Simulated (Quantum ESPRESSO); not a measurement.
# How a distortion at fixed volume moves the moments of FeO

Aim: follow moments and order energies of FeO with a distortion at fixed volume.

Program: Quantum ESPRESSO 7.5. Level of theory: PBE with U = 4 eV on Fe d (ortho-atomic projectors); plane waves with GBRV 1.5 PBE potentials, no spin-orbit coupling. Results are calculated unless marked as measured.

### 1. Set-up

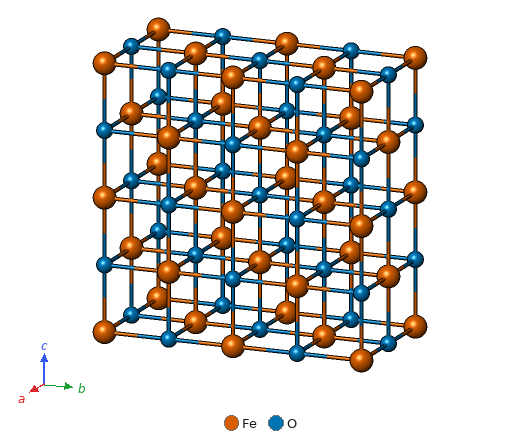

Start, viewed slightly off an axis; iron orange, oxygen blue. 1×2×2 cells are drawn. This picture shows the conventional cell, with its axes. Some periodic images of atoms are drawn too.

The lattice constants were typed from memory of published values and not checked against a source.

### 2. Factor along z 0.9043, ferro +

Lengths along Cartesian z scale by the factor and those normal to it by its inverse root. Atoms keep their fractional places. Seeded atoms are those given a starting moment.

Input file pw.in:

```
&CONTROL
  calculation = 'scf'
  prefix = 'pwscf'
  outdir = './tmp'
  pseudo_dir = './pseudo'
  disk_io = 'nowf'
  tprnfor = .true.
  tstress = .true.
/
&SYSTEM
  ibrav = 0
  celldm(1) = 8
  nat = 2
  ntyp = 2
  ecutwfc = 40
  ecutrho = 280
  nbnd = 20
  occupations = 'smearing'
  smearing = 'fd'
  degauss = 0.00367493
  nspin = 2
  starting_magnetization(1) = 0.25
  starting_magnetization(2) = 0
/
&ELECTRONS
  conv_thr = 4d-09
  electron_maxstep = 150
  mixing_beta = 0.3
/
ATOMIC_SPECIES
Fe     55.8450 fe_pbe_v1.5.uspp.F.UPF
O      15.9990 o_pbe_v1.2.uspp.F.UPF
CELL_PARAMETERS alat
   0.0000000000000    0.5382840681034    0.4628926897324
   0.5382840681034    0.0000000000000    0.4628926897324
   0.5382840681034    0.5382840681034    0.0000000000000
ATOMIC_POSITIONS crystal
Fe      0.0000000000    0.0000000000    0.0000000000
O       0.5000000000    0.5000000000    0.5000000000
K_POINTS automatic
10 10 10 0 0 0
HUBBARD {ortho-atomic}
U Fe-3d 4.0000
```

The run is started by

```console
OMP_NUM_THREADS=1 mpirun -n 4 pw.x -nk 4 -in pw.in > pw.out
```

Output:

```text
Program PWSCF v.7.5 starts

     Message from routine setup:
     using ibrav=0 with symmetry is DISCOURAGED, use correct ibrav instead

     K-points division:     npool     =       4
     Subspace diagonalization in iterative solution of the eigenvalue problem:

     bravais-lattice index     =            0
     lattice parameter (alat)  =       8.0000  a.u.
     unit-cell volume          =     137.3420 (a.u.)^3
     number of atoms/cell      =            2
     number of atomic types    =            2
     number of electrons       =        22.00
     number of Kohn-Sham states=           20
     kinetic-energy cutoff     =      40.0000  Ry
     charge density cutoff     =     280.0000  Ry
     scf convergence threshold =      4.0E-09
     mixing beta               =       0.3000
     number of iterations used =            8  plain     mixing
     Exchange-correlation= SLA  PW   PBE  PBE
                           (   1   4   3   4   0   0   0)
     Hubbard projectors: ortho-atomic
     Hubbard parameters of DFT+U (Dudarev formulation) in eV:
     U(Fe-3d) =  4.0000

     Internal variables: lda_plus_u =T, lda_plus_u_kind = 0

     Internal variables: orbital_resolved =F, hub_pot_fix =F, apply_U = F

     celldm(1)=   8.000000  celldm(2)=   0.000000  celldm(3)=   0.000000
     celldm(4)=   0.000000  celldm(5)=   0.000000  celldm(6)=   0.000000

     crystal axes: (cart. coord. in units of alat)
               a(1) = (   0.000000   0.538284   0.462893 )
               a(2) = (   0.538284   0.000000   0.462893 )
               a(3) = (   0.538284   0.538284   0.000000 )

     reciprocal axes: (cart. coord. in units 2 pi/alat)
               b(1) = ( -0.928878  0.928878  1.080164 )
               b(2) = (  0.928878 -0.928878  1.080164 )
               b(3) = (  0.928878  0.928878 -1.080164 )

     PseudoPot. # 1 for Fe read from file:
     fe_pbe_v1.5.uspp.F.UPF
     Pseudo is Ultrasoft + core correction, Zval = 16.0

     PseudoPot. # 2 for O  read from file:
     o_pbe_v1.2.uspp.F.UPF
     Pseudo is Ultrasoft + core correction, Zval =  6.0

     atomic species   valence    mass     pseudopotential
     Fe               16.00    55.84500     Fe( 1.00)
     O                 6.00    15.99900     O ( 1.00)

     Starting magnetic structure
     atomic species   magnetization
     Fe              0.250
     O               0.000

     16 Sym. Ops., with inversion, found

   Cartesian axes

     site n.     atom                  positions (alat units)
         1        Fe     tau(   1) = (   0.0000000   0.0000000   0.0000000  )
         2        O      tau(   2) = (   0.5382841   0.5382841   0.4628927  )

     number of k points=   102  Fermi-Dirac smearing, width (Ry)=  0.0037

     Number of k-points >= 100: set verbosity='high' to print them.

     Dense  grid:    10919 G-vectors     FFT dimensions: (  32,  32,  36)

     Smooth grid:     4719 G-vectors     FFT dimensions: (  24,  24,  25)

     Check: negative core charge=   -0.000046
     Generating pointlists ...
     new r_m :   0.1909 (alat units)  1.5275 (a.u.) for type    1
     new r_m :   0.1909 (alat units)  1.5275 (a.u.) for type    2

     Initial potential from superposition of free atoms

     starting charge      21.0000, renormalised to      22.0000

     STARTING HUBBARD OCCUPATIONS:

     =================== HUBBARD OCCUPATIONS ===================
     ------------------------ ATOM    1 ------------------------
     Tr[ns(  1)] (up, down, total) =   5.00000  0.00000  5.00000
     Atomic magnetic moment for atom   1 =   5.00000
     [... lines left out ...]
     Number of occupied Hubbard levels =    5.0000

     Atomic wfc used for Hubbard projectors are orthogonalized

     Starting wfcs are   17 randomized atomic wfcs +    3 random wfcs

     Self-consistent Calculation

     iteration #  1     ecut=    40.00 Ry     beta= 0.30
     Davidson diagonalization with overlap
     ethr =  1.00E-02,  avg # of iterations =  5.0

     =================== HUBBARD OCCUPATIONS ===================
     ------------------------ ATOM    1 ------------------------
     Tr[ns(  1)] (up, down, total) =   4.84357  0.66698  5.51055
     Atomic magnetic moment for atom   1 =   4.17659
     [... lines left out ...]
     Number of occupied Hubbard levels =    5.5106

     total energy              =    -282.24161500 Ry
     estimated scf accuracy    <       0.83478538 Ry

     total magnetization       =     4.30 Bohr mag/cell
     absolute magnetization    =     4.31 Bohr mag/cell

     iteration #  2     ecut=    40.00 Ry     beta= 0.30
     Davidson diagonalization with overlap
     ethr =  3.79E-03,  avg # of iterations =  1.8

     total energy              =    -282.45547137 Ry
     estimated scf accuracy    <       0.11559275 Ry

     total magnetization       =     4.00 Bohr mag/cell
     absolute magnetization    =     4.01 Bohr mag/cell

     [... further iterations left out ...]

     iteration # 13     ecut=    40.00 Ry     beta= 0.30
     Davidson diagonalization with overlap
     ethr =  2.52E-10,  avg # of iterations =  1.7

     total energy              =    -282.48001877 Ry
     estimated scf accuracy    <       0.00000001 Ry

     total magnetization       =     4.00 Bohr mag/cell
     absolute magnetization    =     4.04 Bohr mag/cell

     iteration # 14     ecut=    40.00 Ry     beta= 0.30
     Davidson diagonalization with overlap
     ethr =  5.32E-11,  avg # of iterations =  1.4

     Magnetic moment per site  (integrated on atomic sphere of radius R)
     atom   1 (R=0.191)  charge= 13.0877  magn=  3.4209
     atom   2 (R=0.191)  charge=  5.4193  magn=  0.2404

     End of self-consistent calculation

     =================== HUBBARD OCCUPATIONS ===================
     ------------------------ ATOM    1 ------------------------
     Tr[ns(  1)] (up, down, total) =   4.94189  1.19434  6.13623
     Atomic magnetic moment for atom   1 =   3.74755
     [... lines left out ...]
     Number of occupied Hubbard levels =    6.1362

     Number of k-points >= 100: set verbosity='high' to print the bands.

     the Fermi energy is    14.8148 ev

!    total energy              =    -282.48001888 Ry
     estimated scf accuracy    <          2.6E-09 Ry
     smearing contrib. (-TS)   =      -0.00075210 Ry
     internal energy E=F+TS    =    -282.47926679 Ry

     The total energy is F=E-TS. E is the sum of the following terms:
     one-electron contribution =    -140.00930280 Ry
     hartree contribution      =      82.05920505 Ry
     xc contribution           =     -36.67717648 Ry
     ewald contribution        =    -187.98200817 Ry
     Hubbard energy            =       0.13001562 Ry

     total magnetization       =     4.00 Bohr mag/cell
     absolute magnetization    =     4.04 Bohr mag/cell

     convergence has been achieved in  14 iterations

     Forces acting on atoms (cartesian axes, Ry/au):

     atom    1 type  1   force =     0.00000000    0.00000000    0.00000000
     atom    2 type  2   force =    -0.00000000    0.00000000   -0.00000000

     Total force =     0.000000     Total SCF correction =     0.000000

     Computing stress (Cartesian axis) and pressure

          total   stress  (Ry/bohr**3)                   (kbar)     P=       90.12
  -0.00007343  -0.00000000  -0.00000000          -10.80       -0.00       -0.00
  -0.00000000  -0.00007343   0.00000000           -0.00      -10.80        0.00
   0.00000000   0.00000000   0.00198478            0.00        0.00      291.97

=------------------------------------------------------------------------------=
   JOB DONE.
=------------------------------------------------------------------------------=
```

The job ended after 13 s (4 MPI ranks of Arm Neoverse V2, shared host; peak memory 0.29 GiB; 51 s of CPU time).

Spin moment in the atom's sphere by atom:

```csv
atom,spin moment in the atom's sphere (μB)
Fe1,3.42
O2,0.24
```

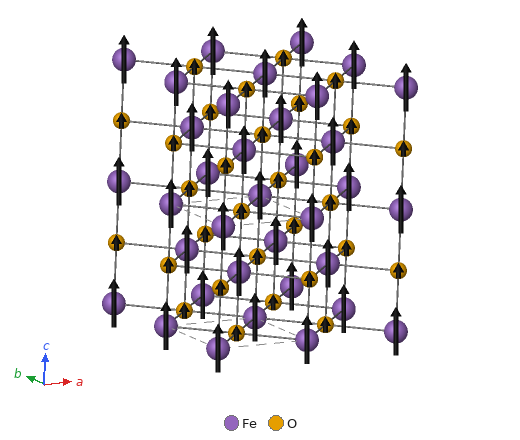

Spin moment in the atom's sphere as arrows, the longest 3.42 μB. Up and down stand for the sign. Arrows give size and sign along the axis of quantisation, drawn up and down the page. Each arrow also spans its atom, so small moments look longer than they are. 2×2×2 conventional cells are drawn. Some periodic images of atoms are drawn too.

Numbers from this step:

| Property | Result |
| --- | --- |
| smearing term TS | 0.01023 eV |
| pressure | 9.012 GPa |
| net moment | 4.002 μB |
| integrated \|m\| | 4.041 μB |
| final state | ferromagnetic |

### 3. Factor along z 0.9043, antiferro q=(0,0,1/2) +-

The wavevector q is in fractions of the reciprocal vectors of the crystal's primitive cell, as the cells of these inputs are built from it; moments change sign between cells as cos(2π q·R).

Input file pw.in:

```
&CONTROL
  calculation = 'scf'
  prefix = 'pwscf'
  outdir = './tmp'
  pseudo_dir = './pseudo'
  disk_io = 'nowf'
  tprnfor = .true.
  tstress = .true.
/
&SYSTEM
  ibrav = 0
  celldm(1) = 8
  nat = 4
  ntyp = 3
  ecutwfc = 40
  ecutrho = 280
  nbnd = 31
  occupations = 'smearing'
  smearing = 'fd'
  degauss = 0.00367493
  nspin = 2
  starting_magnetization(1) = 0.25
  starting_magnetization(2) = -0.25
  starting_magnetization(3) = 0
/
&ELECTRONS
  conv_thr = 8d-09
  electron_maxstep = 150
  mixing_beta = 0.3
/
ATOMIC_SPECIES
Fe1    55.8450 fe_pbe_v1.5.uspp.F.UPF
Fe2    55.8450 fe_pbe_v1.5.uspp.F.UPF
O      15.9990 o_pbe_v1.2.uspp.F.UPF
CELL_PARAMETERS alat
   0.0000000000000    0.5382840681034    0.4628926897324
   0.5382840681034    0.0000000000000    0.4628926897324
   1.0765681362045    1.0765681362045    0.0000000000000
ATOMIC_POSITIONS crystal
Fe1     0.0000000000    0.0000000000    0.0000000000
Fe2     0.0000000000    0.0000000000    0.5000000000
O       0.5000000000    0.5000000000    0.2500000000
O       0.5000000000    0.5000000000    0.7500000000
K_POINTS automatic
10 10 5 0 0 0
HUBBARD {ortho-atomic}
U Fe1-3d 4.0000
U Fe2-3d 4.0000
```

Output:

```text
     [... lines left out ...]
Program PWSCF v.7.5 starts
     [... lines left out ...]
     number of atoms/cell      =            4
     [... lines left out ...]
     number of electrons       =        44.00
     number of Kohn-Sham states=           31
     kinetic-energy cutoff     =      40.0000  Ry
     charge density cutoff     =     280.0000  Ry
     scf convergence threshold =      8.0E-09
     [... lines left out ...]
      4 Sym. Ops., with inversion, found
     [... lines left out ...]
     number of k points=   141  Fermi-Dirac smearing, width (Ry)=  0.0037
     [... lines left out ...]
     iteration # 41     ecut=    40.00 Ry     beta= 0.30
     [... lines left out ...]
     Magnetic moment per site  (integrated on atomic sphere of radius R)
     atom   1 (R=0.191)  charge= 13.1171  magn=  3.3147
     atom   2 (R=0.191)  charge= 13.1171  magn= -3.3147
     atom   3 (R=0.191)  charge=  5.4157  magn= -0.0000
     atom   4 (R=0.191)  charge=  5.4157  magn= -0.0000
     [... lines left out ...]
     Tr[ns(  1)] (up, down, total) =   4.92249  1.24893  6.17141
     [... lines left out ...]
     Tr[ns(  2)] (up, down, total) =   1.24889  4.92250  6.17139
     [... lines left out ...]
     the Fermi energy is    14.3409 ev
!    total energy              =    -564.96619139 Ry
     estimated scf accuracy    <          2.5E-09 Ry
     smearing contrib. (-TS)   =      -0.00204520 Ry
     [... lines left out ...]
     total magnetization       =    -0.00 Bohr mag/cell
     absolute magnetization    =     7.47 Bohr mag/cell
     convergence has been achieved in  41 iterations
     [... lines left out ...]
     Total force =     0.000022     Total SCF correction =     0.000037
     [... lines left out ...]
          total   stress  (Ry/bohr**3)                   (kbar)     P=      110.95
     [... lines left out ...]
```

It took 2.5 min on 4 MPI ranks; peak memory 0.53 GiB; 10 min of CPU time.

Spin moment in the atom's sphere by atom:

```csv
atom,spin moment in the atom's sphere (μB)
Fe1,3.31
Fe2,-3.31
O3,0.00
O4,0.00
```

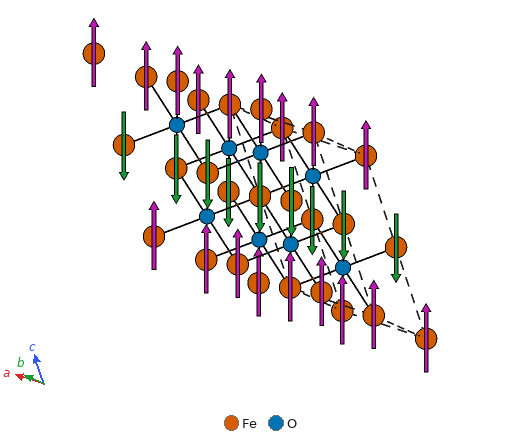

Spin moment in the atom's sphere as arrows, the longest 3.31 μB. Up and down stand for the sign. Arrows give size and sign along the axis of quantisation, drawn up and down the page. The two directions have two colours. Bonds to atoms that aren't drawn are left out. 2×2×1 cells are drawn. Some periodic images of atoms are drawn too.

Read from the output:

* smearing term TS: 0.02783 eV
* pressure: 11.09 GPa
* net moment: 0 μB
* integrated |m|: 7.465 μB
* final state: antiferromagnetic

### 4. Factor along z 0.9043, no spin polarisation

Input file pw.in:

```
&CONTROL
  calculation = 'scf'
  prefix = 'pwscf'
  outdir = './tmp'
  pseudo_dir = './pseudo'
  disk_io = 'nowf'
  tprnfor = .true.
  tstress = .true.
/
&SYSTEM
  ibrav = 0
  celldm(1) = 8
  nat = 2
  ntyp = 2
  ecutwfc = 40
  ecutrho = 280
  nbnd = 18
  occupations = 'smearing'
  smearing = 'fd'
  degauss = 0.00367493
/
&ELECTRONS
  conv_thr = 4d-09
  electron_maxstep = 150
  mixing_beta = 0.3
/
ATOMIC_SPECIES
Fe     55.8450 fe_pbe_v1.5.uspp.F.UPF
O      15.9990 o_pbe_v1.2.uspp.F.UPF
CELL_PARAMETERS alat
   0.0000000000000    0.5382840681034    0.4628926897324
   0.5382840681034    0.0000000000000    0.4628926897324
   0.5382840681034    0.5382840681034    0.0000000000000
ATOMIC_POSITIONS crystal
Fe      0.0000000000    0.0000000000    0.0000000000
O       0.5000000000    0.5000000000    0.5000000000
K_POINTS automatic
10 10 10 0 0 0
HUBBARD {ortho-atomic}
U Fe-3d 4.0000
```

Output:

```text
     [... lines left out ...]
Program PWSCF v.7.5 starts
     [... lines left out ...]
     number of atoms/cell      =            2
     [... lines left out ...]
     number of electrons       =        22.00
     number of Kohn-Sham states=           18
     kinetic-energy cutoff     =      40.0000  Ry
     charge density cutoff     =     280.0000  Ry
     scf convergence threshold =      4.0E-09
     [... lines left out ...]
     16 Sym. Ops., with inversion, found
     [... lines left out ...]
     number of k points=   102  Fermi-Dirac smearing, width (Ry)=  0.0037
     [... lines left out ...]
     iteration # 11     ecut=    40.00 Ry     beta= 0.30
     [... lines left out ...]
     Tr[ns(  1)] =   6.35463
     [... lines left out ...]
     the Fermi energy is    12.7412 ev
!    total energy              =    -282.38303857 Ry
     estimated scf accuracy    <          1.8E-09 Ry
     smearing contrib. (-TS)   =      -0.00000010 Ry
     [... lines left out ...]
     convergence has been achieved in  11 iterations
     [... lines left out ...]
     Total force =     0.000000     Total SCF correction =     0.000000
     [... lines left out ...]
          total   stress  (Ry/bohr**3)                   (kbar)     P=     -102.04
     [... lines left out ...]
```

It took 5.3 s on 4 MPI ranks; peak memory 0.25 GiB; 21 s of CPU time.

Numbers from this step:

- smearing term TS: 1.41e-6 eV
- pressure: -10.20 GPa
- final state: non-magnetic (no spin polarisation)

(Continued in part 2 of 2.)

[Logs and program files are shortened in this print: banners, set-up blocks, solver, clock and traceback lines can be left out without a mark of their own.]

[Logs are printed without paths, hosts, clocks, repeated set-up lines and the standing remarks that a program may print on its own settings, such as how far it seeks lower states.]

[Hosts, paths, dates, database ids (printed as entryN), source tags and the programs' standing remarks are cut or masked in the printed files.]

[Where a cell is said to come from a database of computed structures, the database is the Materials Project.]
